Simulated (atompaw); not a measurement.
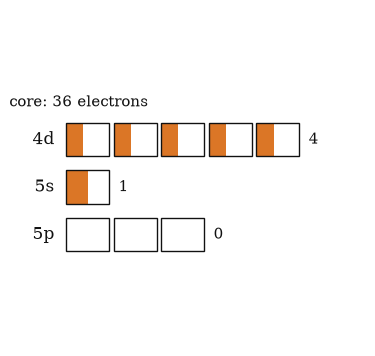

Fig. 1: The valence shells of the reference configuration: a box for each of the 2l + 1 orbitals, shaded by the share of the shell that is filled, with the electron count at the right.

## Run report: Nb, pseudopotential generation

- system: niobium (Nb, Z = 41), core [Kr], reference valence 4d4 5s1 5p0, valence charge 5.
- method: PAW (atompaw) potential, PBE, scalar-relativistic, made with atompaw 4.2.0.5

The input:
```
Nb 41
GGA-PBE scalarrelativistic loggrid 1500 logderivrange -2 5 176
5 5 4 0 0 0
5 0 1
5 1 0
4 2 4
0 0 0
c
c
c
c
v
c
c
c
v
c
v
2
3.00 2.50 2.90 2.50
y
0.4
n
y
0.08
n
y
1.7
n
custom polynom2 7 10 vanderbiltortho besselshape
3 0 vpsmatchnc
3.00
3.00
3.00
3.00
3.00
3.00
```

The lines that ask for output files, and the closing END, are left off the end of the input.

Hardware: 1 CPU thread, shared host.

Launched with:
```bash
atompaw < Nb.input > Nb.log
```

Log:
```
 Completed calculations for Nb (AE)

 Exchange-correlation type: GGA, Perdew-Burke-Ernzerhof

 Radial integration grid is logarithmic
 r0 =   2.0915511E-04 h =   8.5753594E-03   n =      1500 rmax =   8.0000000E+01

 Scalar relativistic calculation

 AEatom converged in  33 iterations
   nz     =  41.00
   delta  =       4.879834127461E-16

 All Electron Orbital energies:
  n  l      occupancy      energy
  1  0      2.0000000E+00 -1.3824058E+03
  2  0      2.0000000E+00 -1.9336355E+02
  3  0      2.0000000E+00 -3.2262454E+01
  4  0      2.0000000E+00 -4.2918744E+00
  5  0      1.0000000E+00 -2.9267998E-01
  2  1      6.0000000E+00 -1.7265383E+02
  3  1      6.0000000E+00 -2.5492400E+01
  4  1      6.0000000E+00 -2.5372551E+00
  5  1      0.0000000E+00 -8.1638024E-02
  3  2      1.0000000E+01 -1.4427118E+01
  4  2      4.0000000E+00 -2.2346236E-01

 Total energy
   Total                    :    -7639.22426351919512

 ---
 Completed calculations for Nb (SC)

 Exchange-correlation type: GGA, Perdew-Burke-Ernzerhof

 Radial integration grid is logarithmic
 r0 =   2.0915511E-04 h =   8.5753594E-03   n =      1500 rmax =   8.0000000E+01

 Scalar relativistic calculation

 SCatom converged in   1 iterations
   nz     =  41.00
   delta  =       1.041093980494E-17

 Valence Electron Orbital energies:
  n  l      occupancy      energy
   5  0      1.0000000E+00 -2.9267998E-01
   5  1      0.0000000E+00 -8.1638025E-02
   4  2      4.0000000E+00 -2.2346236E-01

 Total energy
   Total                    :    -7639.22426351828835
   Valence                  :     -242.53610037754640

 PAW parameters:
       lmax =            2
         rc =    3.0227674302038152
        irc =         1118
   rc_shape =    2.5030262673474875
    rc_vloc =    2.9208332270780435
    rc_core =    2.5030262673474875
   Vloc: VPS match (norm-conservation) with l= 3;e=   0.0000E+00
   Projector type: improved polynomial pseudization + Vanderbilt ortho.
   Bessel compensation charge shape zeroed at   2.5030E+00

 Number of basis functions     6
 No.   n  nodes  l      Energy         Cp coeff         Occ
  1    5    4    0   -0.2926800E+00  0.1944378E+03  0.1000000E+01
  2  999    5    0    0.4000000E+00  0.1840685E+02  0.0000000E+00
  3    5    3    1   -0.8163802E-01  0.1104308E+05  0.0000000E+00
  4  999    4    1    0.8000000E-01  0.1381235E+04  0.0000000E+00
  5    4    1    2   -0.2234624E+00  0.1228489E+02  0.4000000E+01
  6  999    2    2    0.1700000E+01 -0.3201152E+01  0.0000000E+00

 Eigenvalues of overlap operator (in the basis of projectors):
    1        2.31645048E-01
    2        1.46628451E+00
    3        1.60104381E+00
    4        2.12005563E+02
    5        4.29978042E+04
    6        1.41155251E+05

 Orbital leakage outside PAW augmentation regions
   orb  is_core?  %out_of_sphere
   1 0    T           0.00
   2 0    T          -0.00
   3 0    T           0.00
   4 0    T           0.08
   5 0    F          66.39
   2 1    T           0.00
   3 1    T           0.00
   4 1    T           0.46
   5 1    F          89.59
   3 2    T           0.00
   4 2    F          19.44

 Summary of PAW energies
   Total valence energy     :   -242.53614774007085
   Smooth energy            :      4.29476640349178
   One center               :   -246.83091414356264
   Smooth kinetic           :      2.34939695908146
   Vloc energy              :     -0.33290205359357
   Smooth exch-corr         :     -2.34910316352977
   One-center xc            :   -234.98221509957261
```

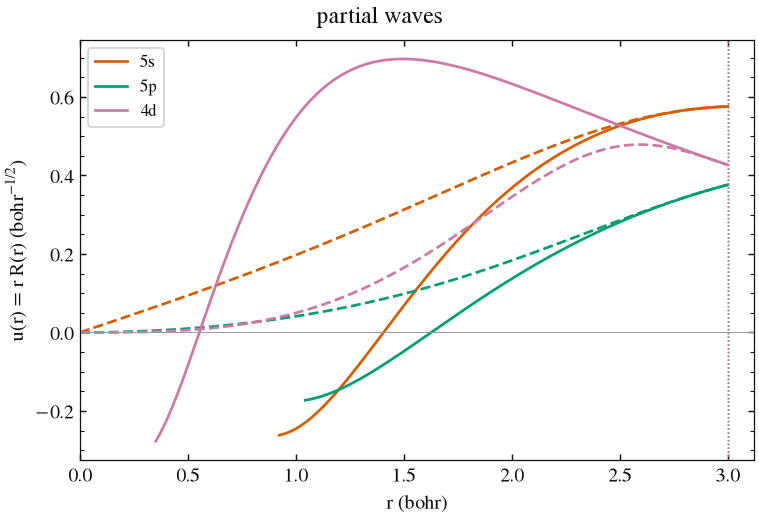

Fig. 2: All-electron valence functions (solid) with their pseudo partners (dashed). Dotted lines mark the matching radii. The innermost oscillations of some all-electron curves aren't drawn. Pseudo-waves: 5s has no node; 5p has no node; 4d has no node.

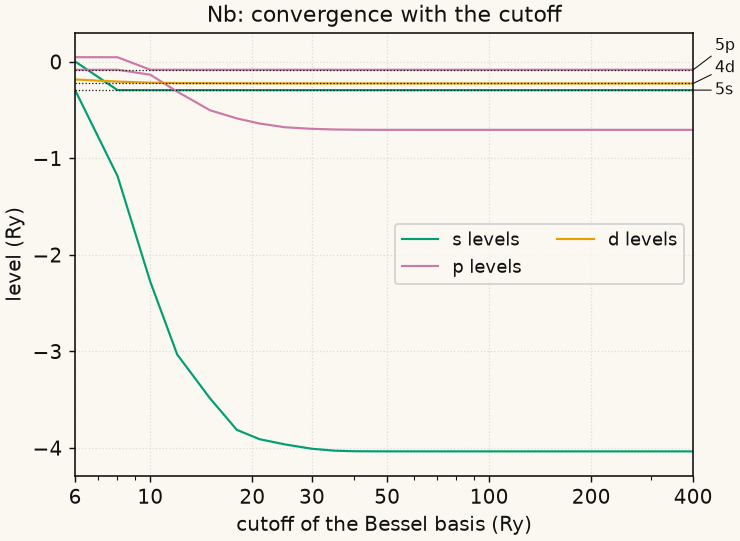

Fig. 3: The pseudo-atom Hamiltonian at the reference potential is diagonalised in spherical Bessel functions (20 bohr box) up to the cutoff. Curves: the lowest levels of each channel that holds a bound state. Dotted lines: the all-electron valence levels.

- Ghost states: below the valence levels: s at -54.9 eV, p at -9.6 eV. A ghost is a state of the pseudo-atom that lies below a valence level of its channel, or is bound in a channel without one, and matches no all-electron valence level; bound levels above the valence ones can be real empty states. The s ghost lies close to the 4s core level of the all-electron atom (-4.29 Ry), so the potential binds a state that should have stayed in the core. In Ry: s -4.03, p -0.70.
- Onset of the ghost: the lowest s curve lies clearly below the lowest valence level of its channel from about 8 Ry on and ends at -4.03 Ry.
- All-electron valence levels: 5s: -0.29 Ry; 5p: -0.08 Ry; 4d: -0.22 Ry.

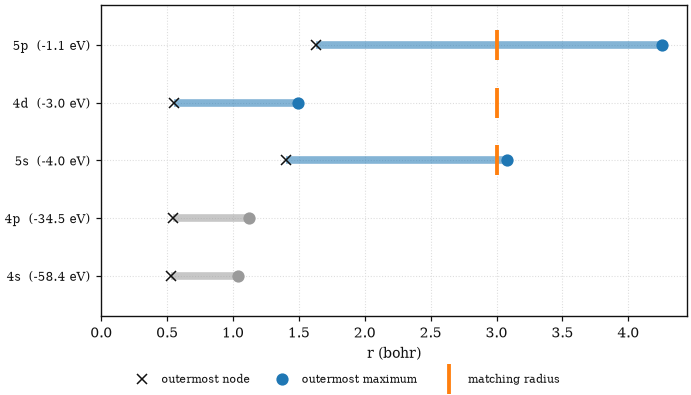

Fig. 4: Outer shells of the all-electron reference atom: each bar runs from the outermost node (or the nucleus) to the outermost maximum of u(r); the tick is the radius chosen for the pseudo-wave. Shells without a tick have no pseudo-wave of their own. Levels, nodes and maxima are from ld1.x, scalar-relativistic.

- Radii against the shells: 5s: 3.00 bohr, between node and maximum; 4d: 3.00 bohr, outside the maximum; 5p: 3.00 bohr, between node and maximum.

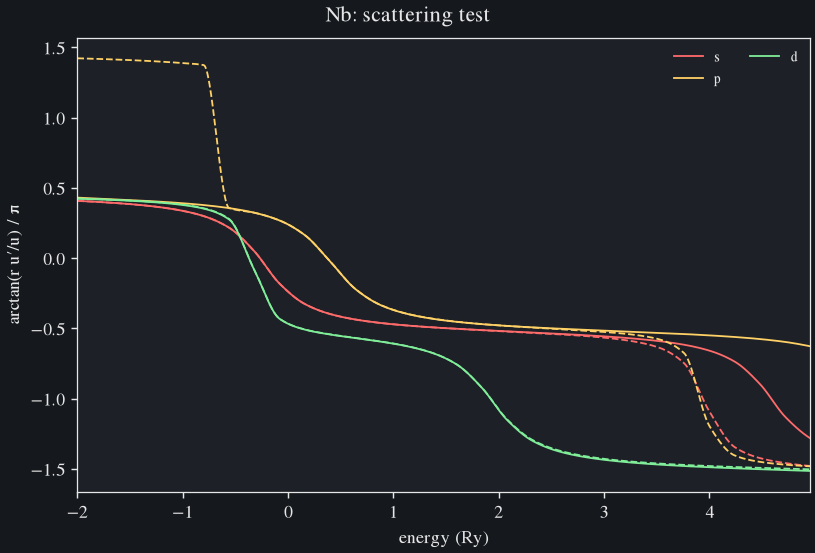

Fig. 5: Unwrapped phase arctan(r u′/u) in units of π against energy, all-electron (solid) and pseudo (dashed); the pseudo phase is matched to the all-electron one at the reference energy. Here u = r R(r). A near-vertical step is a level narrower than the spacing of the points behind the curves.

- Range over which the phases agree within 0.05 rad: s: up to about 3.2 Ry; p: between about -0.7 and 3.2 Ry; d: over the whole range drawn.
- Ghost states: Going away from the reference energies, the phases part by more than π/2 in: s at about 4.1 Ry (above its reference energy, pseudo phase lower); p at about 3.9 Ry (above its reference energy, pseudo phase lower); p at about -0.7 Ry (below its reference energy, pseudo phase higher, at the flagged ghost). Such a step is either a state that only one of the two atoms has or an ordinary level shifted in energy. The separate test gives: ghost states below the valence levels: s at -54.9 eV, p at -9.6 eV. The other bound ghosts lie below the range of the plot.

Key numbers:

- outcome: generated, with a ghost state
- cutoffs needed: 18 Ry and 35 Ry (the cutoffs, on a coarse ladder, from which the occupation-weighted sum of valence levels, in a spherical-Bessel basis at the reference potential, stays within 10 and 1 mRy of its value at 400 Ry); ghost states and empty shells don't enter this sum
- ghost test: ghost states below the valence levels: s at -54.9 eV, p at -9.6 eV (spherical-Bessel basis up to 400 Ry, 20 bohr box)
- lowest eigenvalue of the overlap operator S in a Bessel basis (separate test): 0.48 (s channel)
- overlap eigenvalues printed by atompaw (projector basis): 0.232, 1.47, 1.6, 212, 4.3e+04, 1.41e+05
- share of each valence orbital outside the PAW sphere: 5s 66 %, 5p 90 %, 4d 19 %
- range over which the phases arctan(r u′/u) at the test radius agree within 0.05 rad (a looser test near the poles than one of phase shifts): s: up to about 3.2 Ry; p: between about -0.7 and 3.2 Ry; d: over the whole range computed
- valence energy, all-electron and PAW: −242.5361 and −242.5361 Ry
- wall time: 4.7 s

Notes:

The potential has a bound ghost state, so it can't be used as it stands. The largest overlap eigenvalue is huge, which shows projectors of very large norm; these can arise where the partial waves of a channel are much alike inside the sphere. The scattering phases part by more than π/2 and stay apart in p from about 3.9 Ry: a level there is either far displaced or one that only the pseudo-atom has.
